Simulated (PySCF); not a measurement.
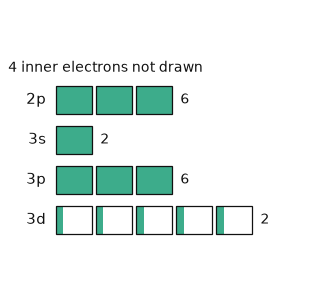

**Figure 1.** The outer shells of the nominal configuration: a box for each of the 2l + 1 orbitals, shaded by the share of the shell that is filled, with the electron count at the right.

Atomic calculation, with input and output: V³⁺

- system: V³⁺, configuration 1s2 2s2 2p6 3s2 3p6 3d2, multiplicity 3.
- method: unrestricted M06, aug-cc-pVTZ, non-relativistic, point nucleus (PySCF)

**Input**
```python
from pyscf import gto, scf, dft, mp, cc
import basis_set_exchange as bse
mol = gto.M(atom="V 0 0 0", charge=3, spin=2, symmetry="D2h",
            basis=gto.basis.parse(bse.get_basis("aug-cc-pVTZ", elements=["V"], fmt="nwchem")))
mf = dft.UKS(mol, xc="M06")
mf.irrep_nelec = {'Ag': (4, 3), 'B1g': (1, 0), 'B1u': (2, 2), 'B2u': (2, 2), 'B3u': (2, 2)}
mf.kernel()
```

The script is an equivalent of what the driver set up; the driver started from orbitals of its own, so the log can be shorter than this script's would be, and it computed the properties (radii, ⟨L²⟩, response) afterwards. It held the occupations shell by shell, which the script's counts by irreducible representation don't always enforce.

**The program's output (extracts)**
```
damping factor = 0
level_shift factor = 0
DIIS = <class 'pyscf.scf.diis.CDIIS'>
diis_start_cycle = 1
diis_space = 10
diis_damp = 0
SCF conv_tol = 1e-09
SCF conv_tol_grad = None
number electrons alpha = 11  beta = 9
XC functionals = M06
    Y. Zhao and D. G. Truhlar.,  Theor. Chem. Acc. 120, 215 (2008)
    Y. Zhao and D. G. Truhlar.,  Theor. Chem. Acc. 120, 215 (2008)
cycle= 1 E= -941.968280134598  delta_E= -0.00325  |g|= 0.00767  |ddm|=  1.2
cycle= 2 E= -941.968295637177  delta_E= -1.55e-05  |g|= 0.00335  |ddm|= 0.0882
cycle= 3 E= -941.968297959742  delta_E= -2.32e-06  |g|= 0.000434  |ddm|= 0.0472
cycle= 4 E= -941.968298010411  delta_E= -5.07e-08  |g|= 2.35e-05  |ddm|= 0.00287
cycle= 5 E= -941.968298010606  delta_E= -1.96e-10  |g|= 1.66e-06  |ddm|= 0.000302
converged SCF energy = -941.968298010606  <S^2> = 2.0003618  2S+1 = 3.0002412
```

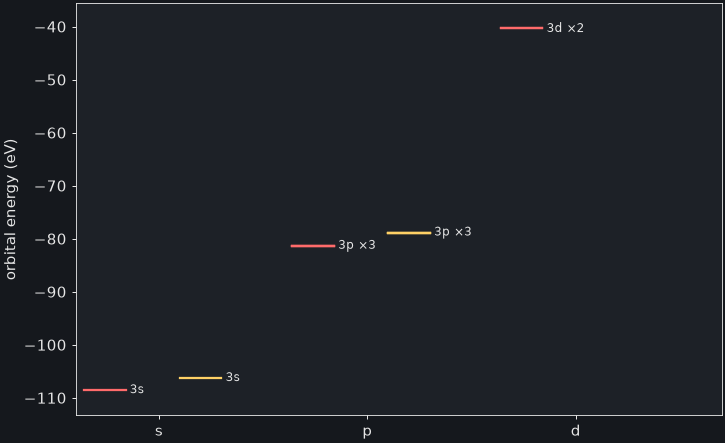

**Figure 2.** Orbital energies of the mean field, from the top down to −108.5 eV, by angular momentum, α spin at the left of each column and β at the right; ×n counts the orbitals under one label. The highest filled orbital is 3d α at −40.3 eV, the lowest empty one d α at −35.0 eV.

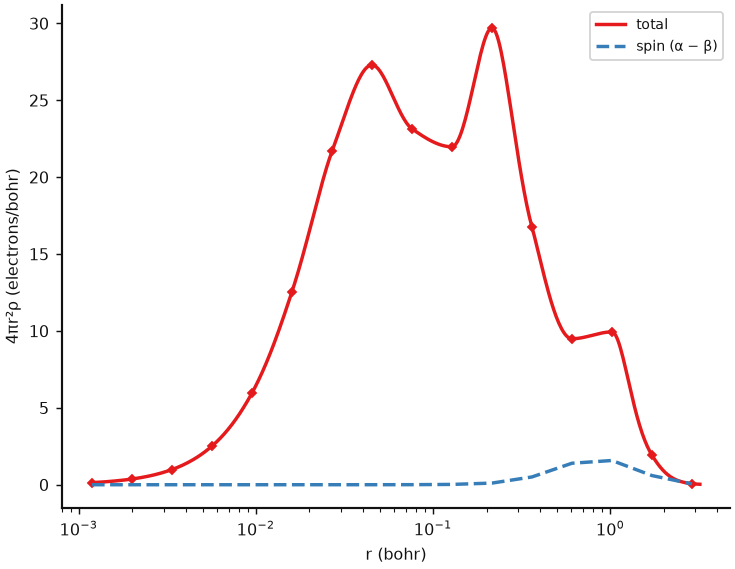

**Figure 3.** Spherically averaged radial density 4πr²ρ of the mean field and its spin part; markers are the stored points, which are sparse, and the line is a monotone interpolation between them. The largest stored value is 29.7 electrons/bohr at r = 0.21 bohr. Root-mean-square radii of the shells: 1s 0.0776, 2p 0.305, 2s 0.337, 3s 1.01, 3p 1.08, 3d 1.30 bohr.

**Key numbers**

| quantity | value |
| --- | --- |
| outcome | converged |
| total energy | −941.968298 hartree |
| kinetic energy | 940.875256 hartree |
| ⟨S²⟩ | 2.000 |
| ⟨L²⟩ | 12.00 |
| SCF iterations | 5 |
| hardware | 1 CPU thread, shared host |
| CPU time | 5.8 s (integrals apart) |
